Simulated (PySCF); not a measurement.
**NMR shielding calculation, with input and output: C₄H₇FN₂Si**

The run: NMR shielding calculation of C₄H₇FN₂Si, SMILES C[SiH2]n1cncc1F. Method and program: GIAO OPBE/aug-cc-pVDZ NMR shielding, non-relativistic, gas phase (PySCF 2.14.0).

The geometry comes from this level: GFN2-xTB. It belongs to a series of runs on one base structure; here: OPBE/aug-cc-pVDZ; aux def2-qzvpp-jkfit. Figures and captions count atoms from 1; the log counts them from 0 in places.

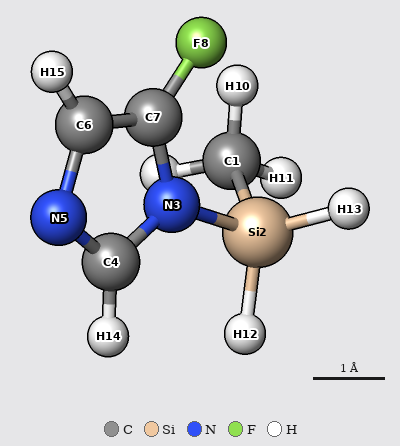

The structure as given in the input (ball-and-stick view, seen at a tilt; atoms are numbered from 1 in the order of the input). Bond lengths as drawn: C–C 1.36 Å, C–F 1.34 Å, C–H 1.07 to 1.09 Å, C–N 1.30 to 1.37 Å, C–Si 1.89 Å, H–Si 1.46 Å and N–Si 1.77 Å.

Key numbers:

| quantity | value |
| --- | --- |
| outcome | converged |
| total energy | −655.331490 hartree |
| HOMO | −5.44 eV |
| LUMO | −0.84 eV |
| dipole moment | 3.67 D |
| isotropic shielding, C | 50.0 to 200.5 ppm |
| isotropic shielding, Si | 428.5 ppm |
| isotropic shielding, N | 4.2 to 114.9 ppm |
| isotropic shielding, F | 331.5 ppm |
| isotropic shielding, H | 24.9 to 31.5 ppm |
| hardware | 1 CPU thread, shared host |
| wall time | 60 s |
| peak memory | 0.81 GiB |

Notes:

Settings chosen away from the usual ones: OPBE/aug-cc-pVDZ; aux def2-qzvpp-jkfit.

Input:
```
{"job": {"kind": "nmr", "xc": "OPBE", "basis": "aug-cc-pVDZ", "pop": false, "scf": {"aux": "def2-qzvpp-jkfit"}}, "charge": 0, "multiplicity": 1}
C     -2.249117     0.328355     0.540300
Si    -1.158513    -0.385138    -0.831757
N      0.526969    -0.270833    -0.310469
C      1.475804    -1.244203    -0.183982
N      2.629573    -0.792270     0.196470
C      2.479980     0.558000     0.340100
C      1.196093     0.869338     0.029794
F      0.554449     2.042866     0.012777
H     -2.093554    -0.187766     1.485259
H     -2.038682     1.382680     0.703591
H     -3.300132     0.238624     0.282750
H     -1.331173    -1.822542    -1.035148
H     -1.242204     0.375412    -2.079093
H      1.258682    -2.273430    -0.382294
H      3.287410     1.188896     0.647606
```

The first line tells a small driver script what to run in PySCF; the rest is the geometry in Å.

Launched with:
```bash
OMP_NUM_THREADS=1 python <driver script> task.json out
```

The program's output:
```
final grid: 127952 points
cycle   1  E = -655.2312136653  dE =  1.173e+00  |g| = 6.424e-01  |ddm| = 1.125e+01
cycle   2  E = -654.9543856536  dE =  2.768e-01  |g| = 1.228e+00  |ddm| = 4.022e+00
cycle   3  E = -655.3050812050  dE = -3.507e-01  |g| = 3.297e-01  |ddm| = 2.666e+00
cycle   4  E = -655.3305863696  dE = -2.551e-02  |g| = 6.199e-02  |ddm| = 5.694e-01
cycle   5  E = -655.3313436486  dE = -7.573e-04  |g| = 2.502e-02  |ddm| = 2.112e-01
cycle   6  E = -655.3314681438  dE = -1.245e-04  |g| = 8.973e-03  |ddm| = 6.502e-02
cycle   7  E = -655.3314872140  dE = -1.907e-05  |g| = 2.977e-03  |ddm| = 2.281e-02
cycle   8  E = -655.3314895629  dE = -2.349e-06  |g| = 6.366e-04  |ddm| = 6.380e-03
cycle   9  E = -655.3314896470  dE = -8.405e-08  |g| = 2.809e-04  |ddm| = 1.872e-03
cycle  10  E = -655.3314896644  dE = -1.736e-08  |g| = 7.594e-05  |ddm| = 7.127e-04
cycle  11  E = -655.3314896655  dE = -1.126e-09  |g| = 3.731e-05  |ddm| = 2.465e-04
cycle  12  E = -655.3314896658  dE = -3.281e-10  |g| = 6.210e-06  |ddm| = 8.085e-05
converged SCF energy = -655.3314896658

GIAO shielding tensors (ppm)
atom      isotropic    diamagn.    paramagn.     s11        s22        s33       span
  0 C      200.543     208.490      -7.947    192.185    202.895    206.549     14.364
  1 Si     428.506     879.772    -451.265    386.519    439.660    459.340     72.821
  2 N      114.943     286.051    -171.107     48.515    100.864    195.451    146.936
  3 C       75.804     260.577    -184.773      5.467     98.108    123.838    118.371
  4 N        4.246     301.619    -297.373   -188.079    -44.103    244.920    432.999
  5 C       94.329     245.633    -151.304     52.739     81.883    148.366     95.626
  6 C       50.036     244.429    -194.393      2.956     68.852     78.301     75.345
  7 F      331.512     463.277    -131.765    255.610    320.857    418.069    162.460
  8 H       31.221      27.020       4.202     27.382     28.843     37.439     10.057
  9 H       30.669      28.597       2.072     25.554     29.865     36.588     11.034
 10 H       31.516      33.014      -1.498     27.332     27.928     39.286     11.954
 11 H       26.411      25.865       0.546     22.343     25.672     31.217      8.873
 12 H       26.244      25.850       0.394     22.999     24.487     31.247      8.248
 13 H       24.853      32.559      -7.705     20.796     26.078     27.685      6.889
 14 H       25.090      33.188      -8.099     22.567     25.246     27.455      4.888
```

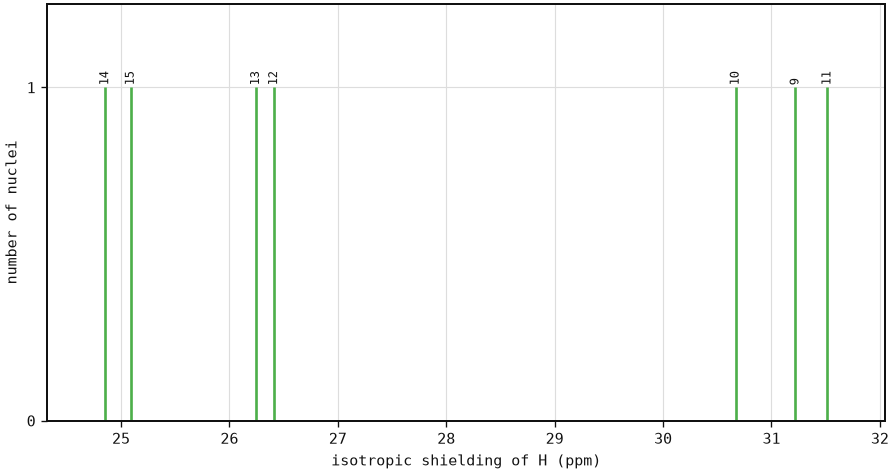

Isotropic shieldings of the hydrogen nuclei in this fixed geometry, labelled by atom number; shielding grows to the right, so chemical shift grows to the left. The least shielded is H14 (24.9 ppm), the most shielded H11 (31.5 ppm).

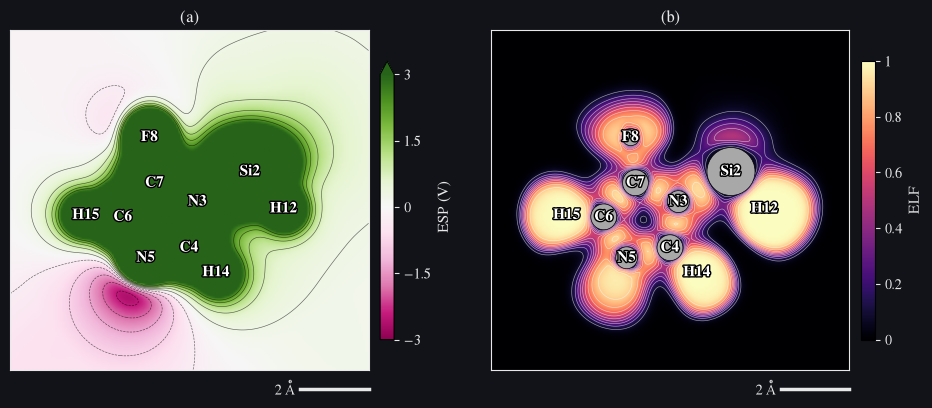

(a) electrostatic potential; (b) electron localisation function on the plane of atoms N3, C7 and F8. Grey discs, where drawn, cover atomic cores. C–N (1.30 Å): the ELF peaks at about 0.90 between the atoms; a multiple bond by its length, whose ELF region spreads away from the axis. C–C (1.36 Å): the ELF peaks at about 0.95 between the atoms (a multiple bond by its length, whose ELF region spreads away from the axis). C–H (1.07 Å): the ELF climbs to about 1 towards the hydrogen, as it does in any bond to H; a covalent bond by its length.

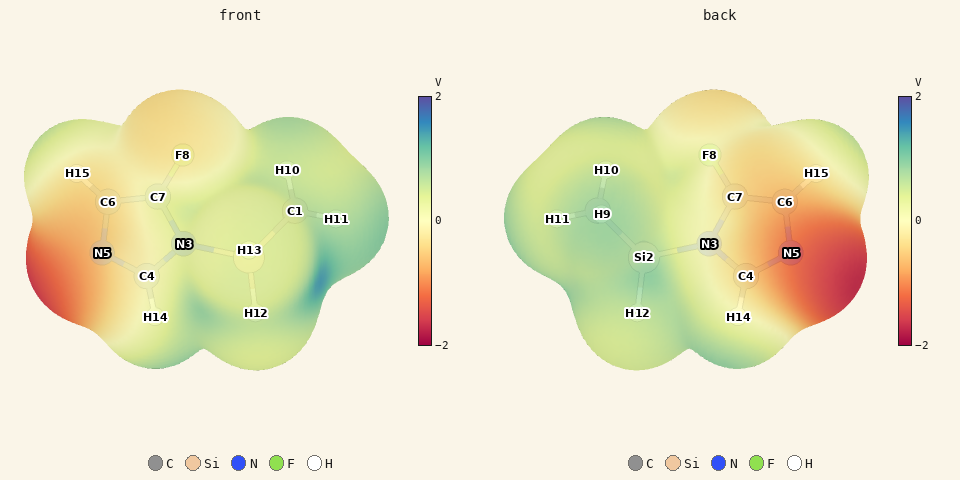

The molecular electrostatic potential painted on the density surface at 0.001 e/bohr³, seen face on and from behind; the colour scale runs from red (negative) to blue (positive).

Hardware: one thread of Arm Neoverse V1. The machine was shared with other jobs.
